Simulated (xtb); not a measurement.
## CF2NOSn (charge +1): energy and gradient calculation

The run: energy and gradient calculation of CF2NOSn, charge +1. Method and program: GFN1-xTB (xtb 6.7.1).

The geometry was optimised with GFN2-xTB.

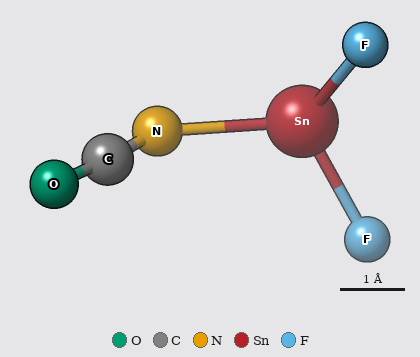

**Figure 1.** The structure as given in the input (ball-and-stick view, seen at an oblique angle). Sticks mark near contacts. Bond lengths as drawn: C–N 1.20 Å, C–O 1.16 Å, F–Sn 2.16 Å and N–Sn 2.30 Å.

### Input (mol.json)
```
{"schema_name": "qcschema_molecule", "schema_version": 2, "symbols": ["O", "C", "N", "Sn", "F", "F"], "geometry": [-4.58899202, 0.82229543, -3.0407772, -3.10721997, -0.18097907, -1.78877696, -1.71687288, -1.41326948, -0.49242483, 2.10613756, -0.8418163, 1.49278915, 5.32269709, -0.21132807, -0.94380482, 2.0638077, 1.70434399, 4.68587828], "molecular_charge": 1, "molecular_multiplicity": 1}
```

### File detailed.inp
```
$scc
   broydamp=0.8
$end
```

Command:
```bash
xtb --gfn 1 -I detailed.inp --grad -- mol.json > run.log
```

### Output
```
* xtb version 6.7.1
   ID    Z sym.   atoms
    1    8 O      1
    2    6 C      2
    3    7 N      3
    4   50 Sn     4
    5    9 F      5, 6

           -------------------------------------------------
          |                Calculation Setup                |
           -------------------------------------------------

          program call               : xtb --gfn 1 -I detailed.inp --grad -- mol.json
          coordinate file            : mol.json
          omp threads                :                     1

           -------------------------------------------------
          |                 G F N 1 - x T B                 |
           -------------------------------------------------

      * Hamiltonian:
        H0-scaling (s, p, d)           1.850000    2.250000    2.000000
        zeta-weighting                 0.000000
      * Dispersion:
        s8                             2.400000
        a1                             0.630000
        a2                             5.000000
        s9                             0.000000
      * Repulsion:
        kExp                           1.500000
        rExp                           1.000000
      * Coulomb:
        alpha                          2.000000
        third order                    atomic
        anisotropic                    false
      * Halogen bond correction:
        rad-scale                      1.300000
        damping                        0.440000

          ...................................................
          :                      SETUP                      :
          :.................................................:
          :  # basis functions                  30          :
          :  # atomic orbitals                  29          :
          :  # shells                           13          :
          :  # electrons                        32          :
          :  # halogen bonds                     0          :
          :  max. iterations                   250          :
          :  Hamiltonian                  GFN1-xTB          :
          :  restarted?                      false          :
          :  GBSA solvation                  false          :
          :  PC potential                    false          :
          :  electronic temp.          300.0000000     K    :
          :  accuracy                    1.0000000          :
          :  -> integral cutoff          0.2500000E+02      :
          :  -> integral neglect         0.1000000E-07      :
          :  -> SCF convergence          0.1000000E-05 Eh   :
          :  -> wf. convergence          0.2000000E-04 e    :
          :  Broyden damping             0.8000000          :
          :  net charge                          1          :
          :  unpaired electrons                  0          :
          ...................................................

 iter      E             dE          RMSdq      gap      omega  full diag
   1    -21.8478133 -0.218478E+02  0.803E+00    0.04       0.0  T
   2     -9.5472248  0.123006E+02  0.252E+01    0.26       1.0  T
   3    -21.6017554 -0.120545E+02  0.809E+00    0.08       1.0  T
   4    -22.0179151 -0.416160E+00  0.498E+00    0.50       1.0  T
   5    -22.1097925 -0.918774E-01  0.490E+00    0.12       1.0  T
   6    -22.2779236 -0.168131E+00  0.174E+00    0.31       1.0  T
   7    -22.0428246  0.235099E+00  0.411E+00    0.40       1.0  T
   8    -22.2887467 -0.245922E+00  0.120E+00    0.40       1.0  T
   9    -22.3001524 -0.114056E-01  0.702E-01    0.25       1.0  T
  10    -22.3070570 -0.690460E-02  0.143E-01    0.31       1.0  T
  11    -22.3071284 -0.714625E-04  0.100E-01    0.29       1.0  T
  12    -22.3072636 -0.135201E-03  0.334E-02    0.30       1.2  T
  13    -22.3072770 -0.133389E-04  0.251E-03    0.30      16.2  T
  14    -22.3072770 -0.566682E-07  0.136E-03    0.30      30.0  T
  15    -22.3072771 -0.244478E-07  0.258E-04    0.30     158.3  T
  16    -22.3072771 -0.749647E-09  0.175E-05    0.30    2338.3  T
  17    -22.3072771 -0.303046E-11  0.728E-06    0.30    5611.0  T

   *** convergence criteria satisfied after 17 iterations ***

         #    Occupation            Energy/Eh            Energy/eV
      -------------------------------------------------------------
         1        2.0000           -1.2292368             -33.4492
       ...           ...                  ...                  ...
        10        2.0000           -0.7665069             -20.8577
        11        2.0000           -0.7598246             -20.6759
        12        2.0000           -0.7585823             -20.6421
        13        2.0000           -0.7565317             -20.5863
        14        2.0000           -0.7544326             -20.5292
        15        2.0000           -0.7454329             -20.2843
        16        1.9940           -0.7363785             -20.0379 (HOMO)
        17        0.0060           -0.7253316             -19.7373 (LUMO)
        18                         -0.5072255             -13.8023
        19                         -0.4822327             -13.1222
        20                         -0.4678158             -12.7299
        21                         -0.4322899             -11.7632
       ...                                ...                  ...
        29                          1.2230152              33.2799
      -------------------------------------------------------------
                  HL-Gap            0.0110470 Eh            0.3006 eV
             Fermi-level           -0.7308550 Eh          -19.8876 eV

 SCC (total)                   0 d,  0 h,  0 min,  0.005 sec
 SCC setup                      ...        0 min,  0.000 sec (  1.289%)
 Dispersion                     ...        0 min,  0.000 sec (  0.585%)
 classical contributions        ...        0 min,  0.000 sec (  0.423%)
 integral evaluation            ...        0 min,  0.001 sec ( 22.012%)
 iterations                     ...        0 min,  0.002 sec ( 41.552%)
 molecular gradient             ...        0 min,  0.002 sec ( 32.657%)
 printout                       ...        0 min,  0.000 sec (  1.332%)

         :::::::::::::::::::::::::::::::::::::::::::::::::::::
         ::                     SUMMARY                     ::
         :::::::::::::::::::::::::::::::::::::::::::::::::::::
         :: total energy             -22.181515798484 Eh    ::
         :: gradient norm              0.094692846053 Eh/a0 ::
         :: HOMO-LUMO gap              0.300603368378 eV    ::
         ::.................................................::
         :: SCC energy               -22.307277057954 Eh    ::
         :: -> electrostatic           0.190650210611 Eh    ::
         :: repulsion energy           0.127449518246 Eh    ::
         :: dispersion energy         -0.001688258777 Eh    ::
         :: halogen bond corr.         0.000000000000 Eh    ::
         :: add. restraining           0.000000000000 Eh    ::
         :: total charge               1.000000000000 e     ::
         :::::::::::::::::::::::::::::::::::::::::::::::::::::

           -------------------------------------------------
          |                Property Printout                |
           -------------------------------------------------

    * Orbital Energies and Occupations

         #    Occupation            Energy/Eh            Energy/eV
      -------------------------------------------------------------
         1        2.0000           -1.2292368             -33.4492
       ...           ...                  ...                  ...
         4        2.0000           -1.0433336             -28.3906
         5        2.0000           -1.0281421             -27.9772
         6        2.0000           -0.8984082             -24.4469
         7        2.0000           -0.8840555             -24.0564
         8        2.0000           -0.8833398             -24.0369
         9        2.0000           -0.8049658             -21.9042
        10        2.0000           -0.7665069             -20.8577
        11        2.0000           -0.7598246             -20.6759
        12        2.0000           -0.7585823             -20.6421
        13        2.0000           -0.7565317             -20.5863
        14        2.0000           -0.7544326             -20.5292
        15        2.0000           -0.7454329             -20.2843
        16        1.9940           -0.7363785             -20.0379 (HOMO)
        17        0.0060           -0.7253316             -19.7373 (LUMO)
        18                         -0.5072255             -13.8023
        19                         -0.4822327             -13.1222
        20                         -0.4678158             -12.7299
        21                         -0.4322899             -11.7632
        22                         -0.4312276             -11.7343
        23                         -0.3169013              -8.6233
        24                         -0.3160422              -8.5999
        25                         -0.2719152              -7.3992
        26                         -0.0507208              -1.3802
        27                          0.0175618               0.4779
       ...                                ...                  ...
        29                          1.2230152              33.2799
      -------------------------------------------------------------
                  HL-Gap            0.0110470 Eh            0.3006 eV
             Fermi-level           -0.7308550 Eh          -19.8876 eV

  Mulliken/CM5 charges         n(s)   n(p)   n(d)
     1O    -0.20702 -0.24603   1.718  4.489  0.000
     2C     0.63748  0.78505   0.947  2.415  0.000
     3N    -0.20470 -0.35638   1.634  3.570  0.000
     4Sn    1.12242  1.19703   1.975  0.574  0.328
     5F    -0.17438 -0.19013   1.900  5.274  0.000
     6F    -0.17380 -0.18954   1.901  5.273  0.000

Wiberg/Mayer (AO) data.
largest (>0.10) Wiberg bond orders for each atom

 ---------------------------------------------------------------------------
     #   Z sym  total        # sym  WBO       # sym  WBO       # sym  WBO
 ---------------------------------------------------------------------------
     1   8 O    2.225 --     2 C    1.999     3 N    0.200
     2   6 C    3.873 --     1 O    1.999     3 N    1.801
     3   7 N    2.993 --     2 C    1.801     4 Sn   0.395     5 F    0.299
                             6 F    0.298     1 O    0.200
     4  50 Sn   1.669 --     6 F    0.615     5 F    0.613     3 N    0.395
     5   9 F    1.143 --     4 Sn   0.613     3 N    0.299     6 F    0.204
     6   9 F    1.143 --     4 Sn   0.615     3 N    0.298     5 F    0.204
 ---------------------------------------------------------------------------

Topologies differ in total number of bonds
Writing topology from bond orders to xtbtopo.mol

 dipole moment from electron density (au)
     X       Y       Z
   0.2396  -1.4843   0.6070  total (Debye):    4.121

           -------------------------------------------------
          | TOTAL ENERGY              -22.181515798484 Eh   |
          | GRADIENT NORM               0.094692846053 Eh/α |
          | HOMO-LUMO GAP               0.300603368378 eV   |
           -------------------------------------------------

------------------------------------------------------------------------
------------------------------------------------------------------------
 total:
 *  cpu-time:     0 d,  0 h,  0 min,  0.010 sec
 * ratio c/w:     1.000 speedup
 SCF:
 *  cpu-time:     0 d,  0 h,  0 min,  0.005 sec
 * ratio c/w:     1.000 speedup
```

### Standard error
```
normal termination of xtb
```

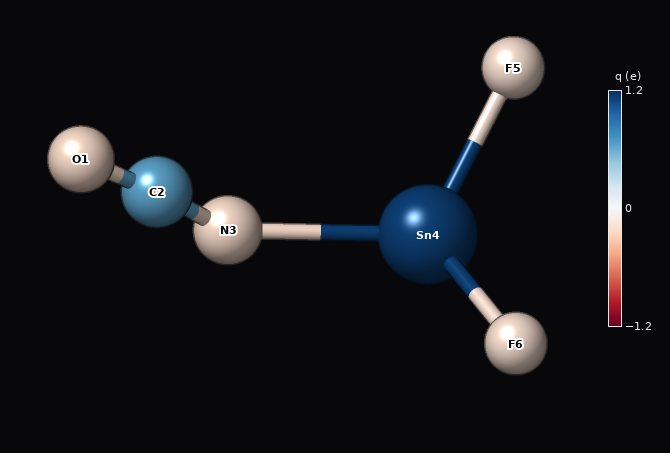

**Figure 2.** Mulliken charges, as the colour of each atom (ball-and-stick view, seen at a tilt; atoms are numbered from 1 in the order of the input). By element: O −0.21, C +0.64, N −0.20, Sn +1.12 and F −0.17 e.

### Key numbers

- outcome: converged
- electrons treated: 32
- total energy: −22.181516 hartree
- dispersion energy: −0.001688 hartree
- basis functions: 30
- largest force: 3.043 eV/Å
- HOMO: −20.04 eV
- LUMO: −19.74 eV
- hardware: 1 thread of Intel Xeon (Sapphire Rapids), 16 GiB of memory available, shared host
- peak memory: 0.068 GiB

Settings chosen away from the usual ones: method = gfn1-xtb; task = gradient; x = {"broyden_damping": 0.8}; geo = {"prev": 1}; partner = cation.
